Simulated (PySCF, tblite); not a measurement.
# MgTiCl₆, a complex of two parts: infrared bands, interaction energy, NMR shifts and spin-spin couplings, part 2 of 4

tblite 0.8.0 and PySCF 2.14.0. Atoms count from 0, parts from 1. The steps go on from the part before.

### Step 5. Counterpoise and decomposition: PBE0-D3(BJ)/def2-SVPD

The job: settings as JSON, then the geometry in Å.

```
{"job": {"kind": "inter", "xc": "PBE0", "basis": "def2-SVPD", "disp": "d3bj", "pairs": false}, "charge": 0, "multiplicity": 1, "parts": [{"atoms": "0-4", "charge": 0, "multiplicity": 1}, {"atoms": "5-7", "charge": 0, "multiplicity": 1}]}
Cl    -1.347299    -0.350643     1.306260
Ti     0.604455     0.556998     1.129782
Cl     1.208056    -0.055364    -0.851954
Cl     1.807029    -0.732013     2.377300
Cl    -0.558728     2.716526     0.029523
Cl     2.624945     2.321563     1.142270
Mg     0.759749     3.514250     1.722150
Cl     0.024023     2.028301     3.299537
```

With the program's defaults for keys left out, this is: PBE0-D3(BJ)/def2-SVPD interaction energy, counterpoise and uncorrected, gas phase.

The program printed:

```text
part 1, own basis, geometry of the cluster
coarse grid: 32720 points
cycle   1  E = -2688.7017684899  dE =  3.533e-01  |g| = 8.738e-01  |ddm| = 2.786e+00
cycle   2  E = -2668.4332371432  dE =  2.027e+01  |g| = 7.736e+00  |ddm| = 5.560e+00
cycle   3  E = -2686.6503286481  dE = -1.822e+01  |g| = 3.665e+00  |ddm| = 4.370e+00
cycle   4  E = -2683.3579269906  dE =  3.292e+00  |g| = 5.032e+00  |ddm| = 2.701e+00
cycle   5  E = -2684.2052153233  dE = -8.473e-01  |g| = 4.827e+00  |ddm| = 3.374e-01
cycle   6  E = -2684.1780592630  dE =  2.716e-02  |g| = 4.831e+00  |ddm| = 1.911e-02
cycle   7  E = -2684.9897699742  dE = -8.117e-01  |g| = 4.522e+00  |ddm| = 3.306e-01
cycle   8  E = -2687.7866947769  dE = -2.797e+00  |g| = 2.521e+00  |ddm| = 1.422e+00
cycle   9  E = -2688.8502101475  dE = -1.064e+00  |g| = 8.033e-01  |ddm| = 1.115e+00
cycle  10  E = -2688.9150527241  dE = -6.484e-02  |g| = 5.249e-01  |ddm| = 1.048e+00
cycle  11  E = -2688.9989414340  dE = -8.389e-02  |g| = 8.432e-02  |ddm| = 5.467e-01
cycle  12  E = -2689.0007495260  dE = -1.808e-03  |g| = 1.980e-02  |ddm| = 7.010e-02
cycle  13  E = -2689.0008573839  dE = -1.079e-04  |g| = 5.457e-03  |ddm| = 2.683e-02
cycle  14  E = -2689.0008672786  dE = -9.895e-06  |g| = 8.677e-04  |ddm| = 7.090e-03
final grid: 60240 points
cycle  15  E = -2689.0007114757  dE =  9.695e-07  |g| = 2.201e-03  |ddm| = 3.199e-03
cycle  16  E = -2689.0006912710  dE =  2.020e-05  |g| = 8.895e-03  |ddm| = 8.893e-03
cycle  17  E = -2689.0007125429  dE = -2.127e-05  |g| = 9.725e-04  |ddm| = 7.283e-03
cycle  18  E = -2689.0007128486  dE = -3.057e-07  |g| = 6.229e-05  |ddm| = 1.165e-03
cycle  19  E = -2689.0007128501  dE = -1.539e-09  |g| = 2.235e-05  |ddm| = 9.683e-05
cycle  20  E = -2689.0007128506  dE = -4.102e-10  |g| = 1.711e-05  |ddm| = 8.148e-05
converged SCF energy = -2689.0007128506

part 2, own basis, geometry of the cluster
coarse grid: 4872 points
cycle   1  E = -1119.6528136596  dE =  2.635e-02  |g| = 4.095e-01  |ddm| = 1.925e+00
cycle   2  E = -1119.5905066294  dE =  6.231e-02  |g| = 6.164e-01  |ddm| = 1.736e+00
cycle   3  E = -1119.7215498140  dE = -1.310e-01  |g| = 1.748e-02  |ddm| = 9.845e-01
cycle   4  E = -1119.7216417246  dE = -9.191e-05  |g| = 1.018e-02  |ddm| = 3.504e-02
cycle   5  E = -1119.7216757788  dE = -3.405e-05  |g| = 1.603e-03  |ddm| = 1.224e-02
cycle   6  E = -1119.7216766760  dE = -8.972e-07  |g| = 1.583e-04  |ddm| = 3.031e-03
final grid: 35024 points
cycle   7  E = -1119.8288104865  dE = -5.182e-06  |g| = 2.506e-03  |ddm| = 1.091e-02
cycle   8  E = -1119.8288096444  dE =  8.420e-07  |g| = 2.999e-03  |ddm| = 8.358e-03
cycle   9  E = -1119.8288124832  dE = -2.839e-06  |g| = 9.161e-05  |ddm| = 4.431e-03
cycle  10  E = -1119.8288124856  dE = -2.478e-09  |g| = 2.972e-05  |ddm| = 1.267e-04
cycle  11  E = -1119.8288124860  dE = -3.247e-10  |g| = 3.081e-06  |ddm| = 4.205e-05
converged SCF energy = -1119.8288124860

part 1, own basis, relaxed alone
coarse grid: 32720 points
cycle   1  E = -2688.9077590089  dE =  3.726e-01  |g| = 7.027e-01  |ddm| = 2.828e+00
cycle   2  E = -2681.1026901704  dE =  7.805e+00  |g| = 6.624e+00  |ddm| = 3.742e+00
cycle   3  E = -2688.8561098885  dE = -7.753e+00  |g| = 9.903e-01  |ddm| = 2.591e+00
cycle   4  E = -2689.0591409775  dE = -2.030e-01  |g| = 2.215e-01  |ddm| = 4.963e-01
cycle   5  E = -2689.0713417407  dE = -1.220e-02  |g| = 2.535e-02  |ddm| = 1.729e-01
cycle   6  E = -2689.0714891385  dE = -1.474e-04  |g| = 8.642e-03  |ddm| = 2.689e-02
cycle   7  E = -2689.0715089819  dE = -1.984e-05  |g| = 1.013e-03  |ddm| = 6.383e-03
cycle   8  E = -2689.0715092583  dE = -2.764e-07  |g| = 4.036e-04  |ddm| = 1.548e-03
final grid: 60240 points
cycle   9  E = -2689.0714531004  dE =  5.952e-08  |g| = 6.848e-04  |ddm| = 1.544e-03
cycle  10  E = -2689.0714524577  dE =  6.426e-07  |g| = 1.671e-03  |ddm| = 2.255e-03
cycle  11  E = -2689.0714531537  dE = -6.959e-07  |g| = 5.746e-04  |ddm| = 1.677e-03
cycle  12  E = -2689.0714532446  dE = -9.093e-08  |g| = 1.188e-05  |ddm| = 5.154e-04
cycle  13  E = -2689.0714532446  dE = -5.184e-11  |g| = 3.923e-06  |ddm| = 1.789e-05
converged SCF energy = -2689.0714532446

part 2, own basis, relaxed alone
coarse grid: 4872 points
cycle   1  E = -1119.7203441714  dE =  2.378e-02  |g| = 3.720e-01  |ddm| = 2.086e+00
cycle   2  E = -1119.7079657939  dE =  1.238e-02  |g| = 4.471e-01  |ddm| = 1.307e+00
cycle   3  E = -1119.7696813632  dE = -6.172e-02  |g| = 1.220e-02  |ddm| = 6.664e-01
cycle   4  E = -1119.7697165330  dE = -3.517e-05  |g| = 6.335e-03  |ddm| = 2.297e-02
cycle   5  E = -1119.7697290086  dE = -1.248e-05  |g| = 5.141e-04  |ddm| = 1.083e-02
cycle   6  E = -1119.7697291047  dE = -9.609e-08  |g| = 6.622e-05  |ddm| = 1.040e-03
final grid: 35024 points
cycle   7  E = -1119.8772612602  dE = -4.398e-06  |g| = 1.807e-03  |ddm| = 1.000e-02
cycle   8  E = -1119.8772611034  dE =  1.568e-07  |g| = 1.956e-03  |ddm| = 5.670e-03
cycle   9  E = -1119.8772622405  dE = -1.137e-06  |g| = 4.922e-05  |ddm| = 2.761e-03
cycle  10  E = -1119.8772622411  dE = -5.577e-10  |g| = 1.849e-05  |ddm| = 8.448e-05
converged SCF energy = -1119.8772622411

cluster
final grid: 95264 points
cycle   1  E = -3808.9220739363  dE = -9.969e-02  |g| = 2.823e-01  |ddm| = 2.422e+00
cycle   2  E = -3808.8601818022  dE =  6.189e-02  |g| = 5.502e-01  |ddm| = 9.532e-01
cycle   3  E = -3808.9190762873  dE = -5.889e-02  |g| = 3.337e-01  |ddm| = 8.123e-01
cycle   4  E = -3808.9460518014  dE = -2.698e-02  |g| = 3.529e-02  |ddm| = 2.965e-01
cycle   5  E = -3808.9463459112  dE = -2.941e-04  |g| = 1.383e-02  |ddm| = 3.983e-02
cycle   6  E = -3808.9464011313  dE = -5.522e-05  |g| = 4.093e-03  |ddm| = 2.123e-02
cycle   7  E = -3808.9464063884  dE = -5.257e-06  |g| = 1.154e-03  |ddm| = 6.345e-03
cycle   8  E = -3808.9464067674  dE = -3.791e-07  |g| = 3.154e-04  |ddm| = 1.560e-03
cycle   9  E = -3808.9464067966  dE = -2.914e-08  |g| = 5.079e-05  |ddm| = 4.506e-04
cycle  10  E = -3808.9464067976  dE = -1.060e-09  |g| = 1.599e-05  |ddm| = 1.078e-04
cycle  11  E = -3808.9464067977  dE = -9.823e-11  |g| = 4.751e-06  |ddm| = 3.420e-05
converged SCF energy = -3808.9464067977

part 1 in the basis of the cluster
final grid: 95264 points
cycle   1  E = -2689.0050120623  dE = -4.299e-03  |g| = 1.146e-02  |ddm| = 1.684e+00
cycle   2  E = -2689.0044552449  dE =  5.568e-04  |g| = 4.733e-02  |ddm| = 8.420e-02
cycle   3  E = -2689.0050515704  dE = -5.963e-04  |g| = 1.779e-03  |ddm| = 4.606e-02
cycle   4  E = -2689.0050519509  dE = -3.804e-07  |g| = 1.274e-03  |ddm| = 5.647e-03
cycle   5  E = -2689.0050524177  dE = -4.668e-07  |g| = 4.599e-04  |ddm| = 2.433e-03
cycle   6  E = -2689.0050524856  dE = -6.792e-08  |g| = 7.460e-05  |ddm| = 7.505e-04
cycle   7  E = -2689.0050524872  dE = -1.573e-09  |g| = 2.952e-05  |ddm| = 1.259e-04
cycle   8  E = -2689.0050524875  dE = -3.406e-10  |g| = 4.920e-06  |ddm| = 5.389e-05
converged SCF energy = -2689.0050524875

part 2 in the basis of the cluster
final grid: 95264 points
cycle   1  E = -1119.8326850795  dE = -3.857e-03  |g| = 6.140e-03  |ddm| = 1.180e+00
cycle   2  E = -1119.8326962079  dE = -1.113e-05  |g| = 3.604e-03  |ddm| = 6.740e-02
cycle   3  E = -1119.8326999015  dE = -3.694e-06  |g| = 1.413e-03  |ddm| = 9.112e-03
cycle   4  E = -1119.8327005267  dE = -6.252e-07  |g| = 4.093e-04  |ddm| = 2.807e-03
cycle   5  E = -1119.8327005744  dE = -4.767e-08  |g| = 2.052e-05  |ddm| = 7.018e-04
cycle   6  E = -1119.8327005745  dE = -1.187e-10  |g| = 6.399e-06  |ddm| = 8.465e-05
converged SCF energy = -1119.8327005745

Interaction energy (kcal/mol)
  counterpoise      -74.350
  uncorrected       -79.503
  dispersion part    -6.169
  deformation        74.697
  binding             0.347

Decomposition of the uncorrected value (kcal/mol)
  electrostatic    -104.520
  Pauli             109.012
  orbital           -77.826
  dispersion         -6.169

Charge of each part in the cluster: -0.145 0.145
```

Wall time 2.6 min (1 thread of Intel Xeon Platinum 8488C, shared host); peak memory 0.64 GiB.

Contacts at this geometry (a selection, picked against the atoms' radii; other short pairs can be missing):

| atoms | distance (Å) | kind (by distance and angle) | angle (°) |
| --- | --- | --- | --- |
| Cl4···Mg6 | 2.29 | bonding distance | – |
| Ti1···Cl5 | 2.68 | bonding distance | – |
| Ti1···Cl7 | 2.69 | bonding distance | – |

The decomposition goes in steps from the parts' own densities: electrostatics between them unchanged, then the rise on making their orbitals orthogonal (called Pauli here; it holds the exchange-correlation between the parts too, so it can be small or negative at long range), then orbital relaxation, then the dispersion term. Charges of the parts share the cluster's density out in proportion to the parts' own densities.

The SCF energies in the log hold no dispersion term; the tabulated energies do.

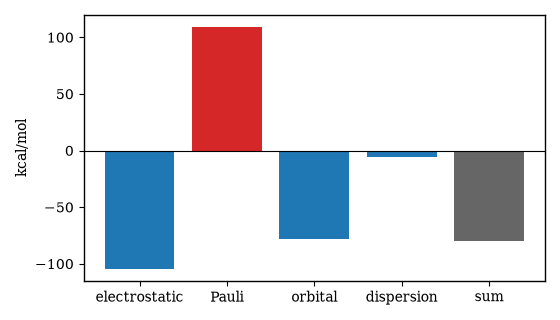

The terms of the uncorrected interaction energy.

The parts:

```csv
part,SMILES,deformation (kcal/mol),HOMO alone (eV),charge in the cluster (e)
1,[Cl][Ti]([Cl])([Cl])[Cl],44.53,-9.75,-0.145
2,[Cl][Mg][Cl],30.16,-9.06,0.145
```

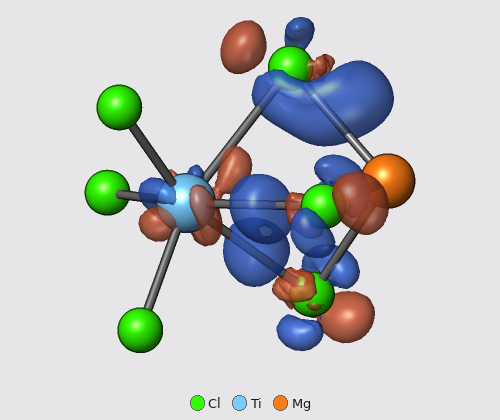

Density of the cluster less that of its parts, at ±0.04 e/Å³ (gain blue, loss red).

The parts are deformed by 74.70 kcal/mol, far from their own shapes, so the interaction energy overstates the binding by that much, and the relaxed parts may be other isomers.

### Step 6. NMR shieldings: PBE0/pcSseg-1

The job: settings as JSON, then the geometry in Å.

```
{"job": {"kind": "nmr", "xc": "PBE0", "basis": "pcSseg-1"}, "charge": 0, "multiplicity": 1, "parts": [{"atoms": "0-4", "charge": 0, "multiplicity": 1}, {"atoms": "5-7", "charge": 0, "multiplicity": 1}]}
Cl    -1.347299    -0.350643     1.306260
Ti     0.604455     0.556998     1.129782
Cl     1.208056    -0.055364    -0.851954
Cl     1.807029    -0.732013     2.377300
Cl    -0.558728     2.716526     0.029523
Cl     2.624945     2.321563     1.142270
Mg     0.759749     3.514250     1.722150
Cl     0.024023     2.028301     3.299537
```

Level: GIAO PBE0/pcSseg-1 NMR shielding, non-relativistic, gas phase.

The program printed:

```text
coarse grid: 51584 points
cycle   1  E = -3809.4324301503  dE =  8.176e-01  |g| = 9.976e-01  |ddm| = 3.262e+00
cycle   2  E = -3792.6949701281  dE =  1.674e+01  |g| = 9.889e+00  |ddm| = 4.770e+00
cycle   3  E = -3808.8978360809  dE = -1.620e+01  |g| = 2.215e+00  |ddm| = 3.875e+00
cycle   4  E = -3809.6437686729  dE = -7.459e-01  |g| = 5.744e-01  |ddm| = 7.725e-01
cycle   5  E = -3809.7071292232  dE = -6.336e-02  |g| = 7.592e-02  |ddm| = 3.403e-01
cycle   6  E = -3809.7083720058  dE = -1.243e-03  |g| = 1.581e-02  |ddm| = 7.135e-02
cycle   7  E = -3809.7084287128  dE = -5.671e-05  |g| = 4.903e-03  |ddm| = 1.714e-02
cycle   8  E = -3809.7084350121  dE = -6.299e-06  |g| = 1.213e-03  |ddm| = 6.008e-03
final grid: 95264 points
cycle   9  E = -3809.7083715070  dE =  6.117e-07  |g| = 2.269e-03  |ddm| = 3.734e-03
cycle  10  E = -3809.7083624117  dE =  9.095e-06  |g| = 6.766e-03  |ddm| = 6.913e-03
cycle  11  E = -3809.7083720163  dE = -9.605e-06  |g| = 1.803e-03  |ddm| = 5.419e-03
cycle  12  E = -3809.7083728084  dE = -7.921e-07  |g| = 9.271e-05  |ddm| = 1.518e-03
cycle  13  E = -3809.7083728109  dE = -2.430e-09  |g| = 1.636e-05  |ddm| = 1.201e-04
cycle  14  E = -3809.7083728110  dE = -1.701e-10  |g| = 6.316e-06  |ddm| = 3.257e-05
converged SCF energy = -3809.7083728110

GIAO shielding tensors (ppm)
atom      isotropic    diamagn.    paramagn.     s11        s22        s33       span
  0 Cl    -195.452    1147.626   -1343.077   -818.714   -569.183    801.542   1620.257
  1 Ti    -846.219    1606.331   -2452.550  -1060.030   -740.223   -738.405    321.625
  2 Cl    -195.012    1147.755   -1342.767   -818.975   -568.026    801.965   1620.939
  3 Cl    -196.595    1147.093   -1343.688   -822.360   -568.031    800.607   1622.967
  4 Cl     802.335    1146.385    -344.050    681.387    779.092    946.525    265.138
  5 Cl     801.710    1146.973    -345.262    682.039    777.884    945.207    263.168
  6 Mg     521.539     706.579    -185.040    505.720    529.274    529.623     23.903
  7 Cl     801.574    1147.113    -345.539    681.261    778.126    945.334    264.073

== part 1 alone, relaxed ==
coarse grid: 32720 points
cycle   1  E = -2689.3513538260  dE =  4.338e-01  |g| = 8.758e-01  |ddm| = 2.593e+00
cycle   2  E = -2679.0038609208  dE =  1.035e+01  |g| = 8.477e+00  |ddm| = 3.519e+00
cycle   3  E = -2689.1938463590  dE = -1.019e+01  |g| = 1.417e+00  |ddm| = 2.465e+00
cycle   4  E = -2689.5323408394  dE = -3.385e-01  |g| = 3.289e-01  |ddm| = 5.436e-01
cycle   5  E = -2689.5518053030  dE = -1.946e-02  |g| = 7.718e-02  |ddm| = 1.385e-01
cycle   6  E = -2689.5531634957  dE = -1.358e-03  |g| = 8.721e-03  |ddm| = 5.635e-02
cycle   7  E = -2689.5531799995  dE = -1.650e-05  |g| = 1.627e-03  |ddm| = 6.846e-03
cycle   8  E = -2689.5531805002  dE = -5.007e-07  |g| = 7.591e-04  |ddm| = 2.113e-03
final grid: 60240 points
cycle   9  E = -2689.5531650671  dE =  1.507e-07  |g| = 1.237e-03  |ddm| = 2.136e-03
cycle  10  E = -2689.5531635399  dE =  1.527e-06  |g| = 2.856e-03  |ddm| = 3.339e-03
cycle  11  E = -2689.5531652008  dE = -1.661e-06  |g| = 1.093e-03  |ddm| = 2.429e-03
cycle  12  E = -2689.5531654734  dE = -2.727e-07  |g| = 1.895e-05  |ddm| = 7.746e-04
cycle  13  E = -2689.5531654736  dE = -1.069e-10  |g| = 5.723e-06  |ddm| = 2.394e-05
converged SCF energy = -2689.5531654736

GIAO shielding tensors (ppm)
atom      isotropic    diamagn.    paramagn.     s11        s22        s33       span
  0 Cl      -6.589    1148.277   -1154.866   -473.451   -472.819    926.503   1399.955
  1 Ti    -981.433    1606.364   -2587.797   -984.473   -981.668   -978.158      6.315
  2 Cl      -4.389    1148.275   -1152.664   -471.097   -469.797    927.726   1398.823
  3 Cl      -5.188    1148.276   -1153.464   -471.726   -471.100    927.263   1398.989
  4 Cl      -5.680    1148.279   -1153.959   -472.827   -471.263    927.050   1399.876

== part 2 alone, relaxed ==
coarse grid: 4872 points
cycle   1  E = -1120.0849566001  dE =  6.707e-02  |g| = 4.076e-01  |ddm| = 1.754e+00
cycle   2  E = -1120.0772167620  dE =  7.740e-03  |g| = 4.958e-01  |ddm| = 1.190e+00
cycle   3  E = -1120.1421297950  dE = -6.491e-02  |g| = 1.890e-02  |ddm| = 5.951e-01
cycle   4  E = -1120.1422123713  dE = -8.258e-05  |g| = 2.522e-03  |ddm| = 2.391e-02
cycle   5  E = -1120.1422138822  dE = -1.511e-06  |g| = 1.299e-03  |ddm| = 4.290e-03
final grid: 35024 points
cycle   6  E = -1120.1594849906  dE = -1.369e-05  |g| = 4.050e-03  |ddm| = 6.994e-03
cycle   7  E = -1120.1594851448  dE = -1.542e-07  |g| = 2.905e-03  |ddm| = 5.329e-03
cycle   8  E = -1120.1594866453  dE = -1.501e-06  |g| = 4.372e-04  |ddm| = 3.343e-03
cycle   9  E = -1120.1594867012  dE = -5.592e-08  |g| = 4.651e-05  |ddm| = 5.676e-04
cycle  10  E = -1120.1594867015  dE = -2.331e-10  |g| = 3.373e-06  |ddm| = 2.968e-05
converged SCF energy = -1120.1594867015

GIAO shielding tensors (ppm)
atom      isotropic    diamagn.    paramagn.     s11        s22        s33       span
  0 Cl    1085.697    1148.280     -62.583   1052.453   1052.459   1152.179     99.726
  1 Mg     504.106     709.274    -205.168    398.271    398.274    715.774    317.502
  2 Cl    1085.698    1148.280     -62.582   1052.454   1052.460   1152.179     99.725
```

Wall time 2 min (1 thread of Intel Xeon Platinum 8488C, shared host); peak memory 1.1 GiB.

Shifts follow as δ = σ(reference) − σ, with reference shieldings (ppm) from runs at the same level and on the same kind of geometry: ³⁵Cl HCl 943. The references are single molecules in the gas phase. Atoms listed in one row are averaged.

| atoms | environment | σ (ppm) | δ (ppm) |
| --- | --- | --- | --- |
| Cl0, Cl2, Cl3 | chlorine bonded to Ti | -196 | 1139 |
| Cl4, Cl5, Cl7 | chlorine bonded to Mg, Ti | 802 | 141 |
| Ti1 |  | -846 | – |
| Mg6 |  | 522 | – |

The run also stored atomic charges by several schemes (e):

```
        atoms  Mulliken    IAO  Hirshfeld  ESP fit
Cl0, Cl2, Cl3     -0.17  -0.23      -0.11    -0.02
          Ti1      0.54   1.06       0.34     0.07
Cl4, Cl5, Cl7     -0.38  -0.64      -0.22    -0.40
          Mg6      1.10   1.56       0.65     1.18
```

Mulliken charges:

| atom | value (e) |
| --- | --- |
| Cl0 | -0.17 |
| Ti1 | 0.54 |
| Cl2 | -0.17 |
| Cl3 | -0.17 |
| Cl4 | -0.38 |
| Cl5 | -0.38 |
| Mg6 | 1.10 |
| Cl7 | -0.38 |

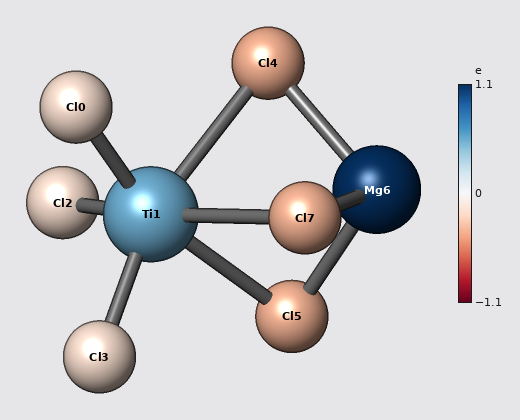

Mulliken charges, as colours on the atoms.

Mayer bond orders: Cl0–Ti1 1.31, Ti1–Cl2 1.31, Ti1–Cl3 1.31, Ti1–Cl4 0.48, Cl5–Mg6 0.47, Mg6–Cl7 0.47, Ti1–Cl5 0.48, Ti1–Cl7 0.48, Cl4–Mg6 0.47.

What binding changes (parts relaxed alone, same level, their own basis):

```csv
atom,σ alone (ppm),σ in the cluster,shift on binding (ppm)
Cl4,-5.68,802.34,-808.02
Cl7,1085.70,801.57,+284.12
Cl5,1085.70,801.71,+283.99
Cl3,-5.19,-196.59,+191.41
Cl2,-4.39,-195.01,+190.62
```

### Step 7. Spin-spin couplings: B3LYP/pcSseg-1+pcJ-1

The job: settings as JSON, then the geometry in Å.

```
{"job": {"kind": "j", "xc": "B3LYP", "basis": "pcJ-1"}, "charge": 0, "multiplicity": 1, "parts": [{"atoms": "0-4", "charge": 0, "multiplicity": 1}, {"atoms": "5-7", "charge": 0, "multiplicity": 1}]}
Cl    -1.347299    -0.350643     1.306260
Ti     0.604455     0.556998     1.129782
Cl     1.208056    -0.055364    -0.851954
Cl     1.807029    -0.732013     2.377300
Cl    -0.558728     2.716526     0.029523
Cl     2.624945     2.321563     1.142270
Mg     0.759749     3.514250     1.722150
Cl     0.024023     2.028301     3.299537
```

With the program's defaults for keys left out, this is: B3LYP/pcJ-1 Ti:pcSseg-1 indirect spin-spin coupling, non-relativistic, gas phase.

The program printed:

```text
coarse grid: 51584 points
cycle   1  E = -3791.0898621373  dE = -5.382e+01  |g| = 1.155e+00  |ddm| = 3.174e+00
cycle   2  E = -3773.3081785719  dE =  1.778e+01  |g| = 1.004e+01  |ddm| = 4.776e+00
cycle   3  E = -3790.4349488238  dE = -1.713e+01  |g| = 2.427e+00  |ddm| = 3.998e+00
cycle   4  E = -3791.3509692329  dE = -9.160e-01  |g| = 4.525e-01  |ddm| = 8.843e-01
cycle   5  E = -3791.3894438858  dE = -3.847e-02  |g| = 1.087e-01  |ddm| = 3.412e-01
cycle   6  E = -3791.3910168100  dE = -1.573e-03  |g| = 6.935e-02  |ddm| = 1.309e-01
cycle   7  E = -3791.3920524253  dE = -1.036e-03  |g| = 7.864e-03  |ddm| = 4.337e-02
cycle   8  E = -3791.3920651902  dE = -1.276e-05  |g| = 2.238e-03  |ddm| = 7.912e-03
cycle   9  E = -3791.3920663760  dE = -1.186e-06  |g| = 1.022e-03  |ddm| = 2.707e-03
final grid: 95264 points
cycle  10  E = -3791.3917849785  dE =  2.819e-06  |g| = 3.863e-03  |ddm| = 3.848e-03
cycle  11  E = -3791.3917234535  dE =  6.153e-05  |g| = 1.733e-02  |ddm| = 1.305e-02
cycle  12  E = -3791.3917879702  dE = -6.452e-05  |g| = 1.026e-03  |ddm| = 1.075e-02
cycle  13  E = -3791.3917882607  dE = -2.905e-07  |g| = 7.479e-05  |ddm| = 1.034e-03
cycle  14  E = -3791.3917882619  dE = -1.150e-09  |g| = 1.335e-05  |ddm| = 7.717e-05
cycle  15  E = -3791.3917882619  dE = -4.366e-11  |g| = 4.706e-06  |ddm| = 1.891e-05
converged SCF energy = -3791.3917882619
```

Wall time 45 s (1 thread of Intel Xeon Platinum 8488C, shared host); peak memory 0.91 GiB.

Why it failed: The molecule has no pair of nuclei on the program's list of magnetic isotopes, so there is nothing to couple.

(Part 2 of 4 ends here.)
